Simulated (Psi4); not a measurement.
Run report: Si2NH6, single-point calculation

Si2NH6, multiplicity 2, SMILES N[SiH][SiH3], computed with MP2/def2-SVP, UHF (Psi4 1.11).

The geometry comes from this level: PBE0-D4/def2-TZVP.

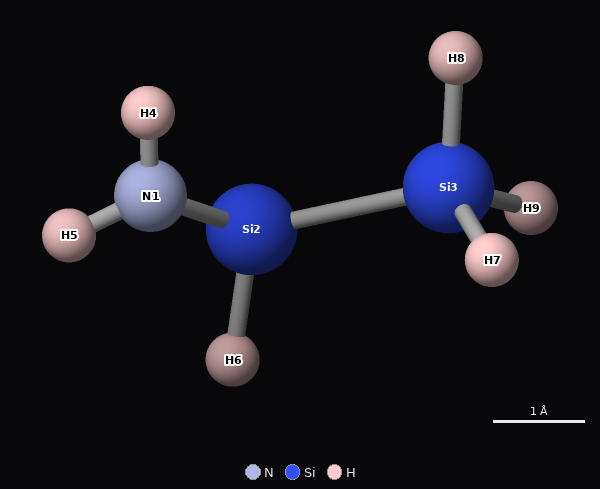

**Figure 1.** The input geometry (ball-and-stick view, seen at a tilt; atoms are numbered from 1 in the order of the input).

## The input (h6nsi2.py)
```python
import psi4

psi4.set_memory('1600 MB')
psi4.set_num_threads(1)
psi4.set_output_file('h6nsi2.out', False)

m = psi4.geometry("""
0 2
N     -0.800100     0.840300    -1.401300
Si    -0.412600     0.902100     0.278900
Si     0.627800    -1.077000     0.962500
H     -1.356700     0.089900    -1.777700
H     -0.920900     1.689300    -1.930000
H      0.461600     2.102100     0.448200
H      1.938500    -1.353900     0.307200
H     -0.282400    -2.217000     0.659800
H      0.833300    -1.021900     2.435300
symmetry c1
""")

options = {'reference': 'uhf', 'num_frozen_docc': 11}
psi4.set_options(options)

energy_value = psi4.energy("mp2/def2-SVP", molecule=m)
print(f'mp2/def2-SVP energy: {energy_value:.10f} Eh')
for k, v in sorted(psi4.core.scalar_variables().items()):
    print(f'{k:45s} {v:18.10f}')
```

Machine: 1 thread of AMD EPYC (Zen 3), 176 GiB of memory available, shared host.

Launch command:
```bash
python h6nsi2.py
```

## Log
```
Psi4 1.11 release

    SCF Algorithm Type (re)set to DF.

   => Loading Basis Set <=

    Name: DEF2-SVP
    Role: ORBITAL
    Keyword: BASIS

         ---------------------------------------------------------
                                   SCF
                              UHF Reference
                        1 Threads,   1525 MiB Core
         ---------------------------------------------------------

  ==> Geometry <==

    Molecular point group: c1
    Full point group: C1

    Geometry (in Angstrom), charge = 0, multiplicity = 2:

       Center              X                  Y                   Z               Mass
    ------------   -----------------  -----------------  -----------------  -----------------
         N           -0.740832555944     0.759296880870    -1.601973530887    14.003074004430
         SI          -0.353332555944     0.821096880870     0.078226469113    27.976926534650
         SI           0.687067444056    -1.158003119130     0.761826469113    27.976926534650
         H           -1.297432555944     0.008896880870    -1.978373530887     1.007825032230
         H           -0.861632555944     1.608296880870    -2.130673530887     1.007825032230
         H            0.520867444056     2.021096880870     0.247526469113     1.007825032230
         H            1.997767444056    -1.434903119130     0.106526469113     1.007825032230
         H           -0.223132555944    -2.298003119130     0.459126469113     1.007825032230
         H            0.892567444056    -1.102903119130     2.234626469113     1.007825032230

  Running in c1 symmetry.

  Rotational constants: A =      0.55017  B =      0.11088  C =      0.09730 [cm^-1]
  Rotational constants: A =  16493.80444  B =   3324.15212  C =   2917.10839 [MHz]
  Nuclear repulsion =  142.943163932594928

  Charge       = 0
  Multiplicity = 2
  Electrons    = 41
  Nalpha       = 21
  Nbeta        = 20

  ==> Algorithm <==

  SCF Algorithm Type is DF.
  DIIS enabled.
  MOM disabled.
  Fractional occupation disabled.
  Guess Type is SAD.
  Energy threshold   = 1.00e-08
  Density threshold  = 1.00e-08
  Integral threshold = 1.00e-12

  ==> Primary Basis <==

  Basis Set: DEF2-SVP
    Blend: DEF2-SVP
    Number of shells: 40
    Number of basis functions: 80
    Number of Cartesian functions: 83
    Spherical Harmonics?: true
    Max angular momentum: 2

   => Loading Basis Set <=

    Name: (DEF2-SVP AUX)
    Role: JKFIT
    Keyword: DF_BASIS_SCF

  ==> Integral Setup <==

  DFHelper Memory: AOs need 0.023 GiB; user supplied 1.118 GiB.
  SCF_SUBTYPE=INCORE selected. In-core MEM_DF algorithm will be used.
  Using in-core AOs.

  ==> MemDFJK: Density-Fitted J/K Matrices <==

    J tasked:                   Yes
    K tasked:                   Yes
    wK tasked:                   No
    Memory [MiB]:              1144
    Algorithm:                 Core
    Schwarz Cutoff:           1E-12
    Mask sparsity (%):       3.1563
    Fitting Condition:        1E-10

   => Auxiliary Basis Set <=

  Basis Set: (DEF2-SVP AUX)
    Blend: DEF2-UNIVERSAL-JKFIT
    Number of shells: 137
    Number of basis functions: 441
    Number of Cartesian functions: 523
    Spherical Harmonics?: true
    Max angular momentum: 4

  Minimum eigenvalue in the overlap matrix is 6.2125841820E-03.
  Reciprocal condition number of the overlap matrix is 1.3149680450E-03.
    Using symmetric orthogonalization.

  ==> Pre-Iterations <==

  SCF Guess: Superposition of Atomic Densities via on-the-fly atomic UHF (no occupation information).

   -------------------------
    Irrep   Nso     Nmo
   -------------------------
     A         80      80
   -------------------------
    Total      80      80
   -------------------------

  ==> Iterations <==

                           Total Energy        Delta E     RMS |[F,P]|

   @DF-UHF iter SAD:  -634.74414748556717   -6.34744e+02   0.00000e+00
   @DF-UHF iter   1:  -635.45807162723372   -7.13924e-01   4.93978e-03 ADIIS/DIIS
   @DF-UHF iter   2:  -635.53492389541520   -7.68523e-02   2.67701e-03 ADIIS/DIIS
   @DF-UHF iter   3:  -635.55723295568919   -2.23091e-02   5.29986e-04 ADIIS/DIIS
   @DF-UHF iter   4:  -635.55961988524973   -2.38693e-03   1.08407e-04 ADIIS/DIIS
   @DF-UHF iter   5:  -635.55975521606604   -1.35331e-04   4.13937e-05 DIIS
   @DF-UHF iter   6:  -635.55978165552244   -2.64395e-05   1.50522e-05 DIIS
   @DF-UHF iter   7:  -635.55978562091946   -3.96540e-06   5.03075e-06 DIIS
   @DF-UHF iter   8:  -635.55978604640529   -4.25486e-07   1.85342e-06 DIIS
   @DF-UHF iter   9:  -635.55978610427110   -5.78658e-08   6.51459e-07 DIIS
   @DF-UHF iter  10:  -635.55978611181206   -7.54096e-09   2.27314e-07 DIIS
   @DF-UHF iter  11:  -635.55978611269904   -8.86985e-10   7.56059e-08 DIIS
   @DF-UHF iter  12:  -635.55978611279556   -9.65201e-11   2.71873e-08 DIIS
   @DF-UHF iter  13:  -635.55978611280727   -1.17097e-11   9.82827e-09 DIIS
  Energy and wave function converged.

  ==> Post-Iterations <==

   @Spin Contamination Metric:   8.262570532E-03
   @S^2 Expected:                7.500000000E-01
   @S^2 Observed:                7.582625705E-01
   @S   Expected:                5.000000000E-01
   @S   Observed:                5.000000000E-01

    Orbital Energies [Eh]
    ---------------------

    Alpha Occupied:

       1A    -68.757641     2A    -68.744490     3A    -15.548105
       4A     -6.130109     5A     -6.118931     6A     -4.245026
       7A     -4.237331     8A     -4.236923     9A     -4.229402
      10A     -4.228566    11A     -4.228112    12A     -1.132383
      13A     -0.748490    14A     -0.678545    15A     -0.661459
      16A     -0.536056    17A     -0.487304    18A     -0.477744
      19A     -0.463641    20A     -0.420170    21A     -0.287642

    Alpha Virtual:

      22A      0.126107    23A      0.156423    24A      0.191211
      25A      0.197036    26A      0.218584    27A      0.227987
      28A      0.250647    29A      0.263524    30A      0.335900
      31A      0.401752    32A      0.459550    33A      0.466707
      34A      0.474846    35A      0.528081    36A      0.553228
      37A      0.596610    38A      0.646194    39A      0.648268
      40A      0.699017    41A      0.718909    42A      0.740853
      43A      0.756590    44A      0.782886    45A      0.788633
      46A      0.840137    47A      0.855087    48A      0.941186
      49A      0.979099    50A      1.010915    51A      1.072191
      52A      1.147204    53A      1.161367    54A      1.167703
      55A      1.220569    56A      1.227647    57A      1.308198
      58A      1.553024    59A      1.640899    60A      1.753762
      61A      1.770312    62A      1.822195    63A      1.874113
      64A      1.898490    65A      1.934384    66A      1.999372
      67A      2.003040    68A      2.035893    69A      2.164743
      70A      2.274724    71A      2.381807    72A      2.462380
      73A      2.474017    74A      2.482899    75A      2.492878
      76A      2.915342    77A      2.948778    78A      3.118266
      79A      3.476951    80A      3.689345

    Beta Occupied:

       1A    -68.752826     2A    -68.743874     3A    -15.542031
       4A     -6.122895     5A     -6.117932     6A     -4.234617
       7A     -4.234134     8A     -4.228118     9A     -4.227980
      10A     -4.227209    11A     -4.226316    12A     -1.116458
      13A     -0.730673    14A     -0.667669    15A     -0.653743
      16A     -0.518238    17A     -0.477715    18A     -0.476463
      19A     -0.415437    20A     -0.399917

    Beta Virtual:

      21A      0.065508    22A      0.137043    23A      0.179947
      24A      0.201182    25A      0.207111    26A      0.228554
      27A      0.243159    28A      0.255711    29A      0.274645
      30A      0.353995    31A      0.411887    32A      0.464721
      33A      0.473897    34A      0.480937    35A      0.564147
      36A      0.568184    37A      0.620402    38A      0.660745
      39A      0.674151    40A      0.709110    41A      0.729029
      42A      0.748197    43A      0.772391    44A      0.785357
      45A      0.801415    46A      0.855833    47A      0.877932
      48A      0.961037    49A      0.983821    50A      1.021586
      51A      1.092563    52A      1.150560    53A      1.164998
      54A      1.171152    55A      1.228033    56A      1.231437
      57A      1.316770    58A      1.557699    59A      1.641720
      60A      1.755327    61A      1.772636    62A      1.828593
      63A      1.877804    64A      1.902401    65A      1.935382
      66A      2.000303    67A      2.004372    68A      2.036456
      69A      2.165376    70A      2.275728    71A      2.386167
      72A      2.468362    73A      2.481789    74A      2.485243
      75A      2.493139    76A      2.927426    77A      2.960177
      78A      3.124369    79A      3.482017    80A      3.692165

    Final Occupation by Irrep:
              A
    DOCC [    20 ]
    SOCC [     1 ]
    NA   [    21 ]
    NB   [    20 ]

  @DF-UHF Final Energy:  -635.55978611280727

   => Energetics <=

    Nuclear Repulsion Energy =            142.9431639325949277
    One-Electron Energy =               -1164.2935866789271131
    Two-Electron Energy =                 385.7906366335249686
    Total Energy =                       -635.5597861128072736

  UHF NO Occupations:
  HONO-2 :   19  A 1.9991274
  HONO-1 :   20  A 1.9970953
  HONO-0 :   21  A 1.0000000
  LUNO+0 :   22  A 0.0029047
  LUNO+1 :   23  A 0.0008726
  LUNO+2 :   24  A 0.0001386
  LUNO+3 :   25  A 0.0000681

Computation Completed

Properties will be evaluated at   0.000000,   0.000000,   0.000000 [a0]

Properties computed using the SCF density matrix

 Multipole Moments:

 ------------------------------------------------------------------------------------
     Multipole            Electronic (a.u.)      Nuclear  (a.u.)        Total (a.u.)
 ------------------------------------------------------------------------------------

 L = 1.  Multiply by 2.5417464519 to convert [e a0] to [Debye]
 Dipole X            :         -1.4095477            0.9740881           -0.4354596
 Dipole Y            :          1.3142315           -1.1321876            0.1820439
 Dipole Z            :          0.5188163           -0.9719141           -0.4530978
 Magnitude           :                                                    0.6542650

 ------------------------------------------------------------------------------------

	total time  =          2 seconds =       0.03 minutes

  //>>>>>>>>>>>>>>>>>>>>>>>>>>>>>>>>>>>//
  //               DFMP2               //
  //<<<<<<<<<<<<<<<<<<<<<<<<<<<<<<<<<<<//

   => Loading Basis Set <=

    Name: (DEF2-SVP AUX)
    Role: RIFIT
    Keyword: DF_BASIS_MP2

	 --------------------------------------------------------
	                          DF-MP2
	      2nd-Order Density-Fitted Moller-Plesset Theory
	              UMP2 Wavefunction,   1 Threads

	 --------------------------------------------------------

	 --------------------------------------------------------
	                 NBF =    80, NAUX =   256
	 --------------------------------------------------------
	   CLASS    FOCC     OCC    AOCC    AVIR     VIR    FVIR
	   ALPHA      11      21      10      59      59       0
	    BETA      11      20       9      60      60       0
	 --------------------------------------------------------

	-----------------------------------------------------------
	 ==================> DF-MP2 Energies <====================
	-----------------------------------------------------------
	 Reference Energy          =    -635.5597861128072736 [Eh]
	 Singles Energy            =      -0.0000000000000000 [Eh]
	 Same-Spin Energy          =      -0.0729390653242178 [Eh]
	 Opposite-Spin Energy      =      -0.2848073649216280 [Eh]
	 Correlation Energy        =      -0.3577464302458458 [Eh]
	 Total Energy              =    -635.9175325430530847 [Eh]
	-----------------------------------------------------------
	 ================> DF-SCS-MP2 Energies <==================
	-----------------------------------------------------------
	 SCS Same-Spin Scale       =       0.3333333333333333 [-]
	 SCS Opposite-Spin Scale   =       1.2000000000000000 [-]
	 SCS Same-Spin Energy      =      -0.0243130217747393 [Eh]
	 SCS Opposite-Spin Energy  =      -0.3417688379059536 [Eh]
	 SCS Correlation Energy    =      -0.3660818596806928 [Eh]
	 SCS Total Energy          =    -635.9258679724879357 [Eh]
	-----------------------------------------------------------

	total time  =          0 seconds =       0.00 minutes
```

## Standard output
```
mp2/def2-SVP energy: -635.9175325431 Eh
CURRENT CORRELATION ENERGY                         -0.3577464302
CURRENT ENERGY                                   -635.9175325431
CURRENT REFERENCE ENERGY                         -635.5597861128
CUSTOM SCS-MP2 CORRELATION ENERGY                  -0.3660818597
CUSTOM SCS-MP2 TOTAL ENERGY                      -635.9258679725
DD SOLVATION ENERGY                                 0.0000000000
HF KINETIC ENERGY                                 635.2026887000
HF POTENTIAL ENERGY                             -1270.7624748128
HF TOTAL ENERGY                                  -635.5597861128
HF VIRIAL RATIO                                     2.0005621787
MP2 CORRELATION ENERGY                             -0.3577464302
MP2 DOUBLES ENERGY                                 -0.3577464302
MP2 OPPOSITE-SPIN CORRELATION ENERGY               -0.2848073649
MP2 SAME-SPIN CORRELATION ENERGY                   -0.0729390653
MP2 SINGLES ENERGY                                 -0.0000000000
MP2 TOTAL ENERGY                                 -635.9175325431
NUCLEAR REPULSION ENERGY                          142.9431639326
ONE-ELECTRON ENERGY                             -1164.2935866789
PCM POLARIZATION ENERGY                             0.0000000000
PE ENERGY                                           0.0000000000
SCF ITERATION ENERGY                             -635.5597861128
SCF ITERATIONS                                     13.0000000000
SCF TOTAL ENERGY                                 -635.5597861128
SCS-MP2 CORRELATION ENERGY                         -0.3660818597
SCS-MP2 TOTAL ENERGY                             -635.9258679725
TWO-ELECTRON ENERGY                               385.7906366335
```

## Summary

- outcome: converged
- total energy: −635.917533 hartree
- SCF energy: −635.559786 hartree
- MP2 energy: −635.917533 hartree
- correlation energy: −0.357746 hartree
- basis functions: 80
- ⟨S²⟩: 0.758
- wall time: 3.6 s
- peak memory: 0.2 GiB
